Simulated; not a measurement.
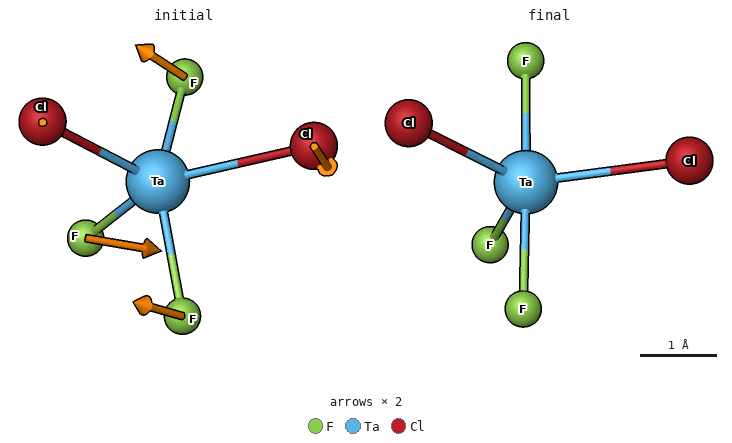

The structure of TaCl₂F₃ before (left) and after (right) a relaxation, at one scale. The orange arrows give the displacements, magnified 2 times.

The picture is a ball-and-stick view, seen at a tilt.

The start comes from PBE-D4/def2-SVP.

Method: RKS PBE0-D4/def2-TZVP. (force threshold 0.005 eV/Å; at most 150 steps)

Q: Summarise the run.

A: The energy falls by 2.66 kcal/mol in 10 accepted moves (11 points after the start). Largest force component: 0.64 eV/Å at the start, 0.00019 eV/Å at the end. The line search rejected the trial step at point 7 of the run, counted from 0. The largest move after the best rigid fit is that of an F atom, 0.54 Å. Largest moves by element: F 0.54 Å, Cl 0.44 Å, Ta 0.03 Å. Among the contacts that change: Cl–Ta 2.329 → 2.273 Å, F–Ta 1.887 → 1.847 Å, F–Ta 1.885 → 1.875 Å. Bond angles that change, for instance: F–Ta–F 146.4° → 175.1°, F–Ta–Cl 147.4° → 121.5°, F–Ta–Cl 106.8° → 91.3°. The run took roughly 4 core-minutes on a shared host.
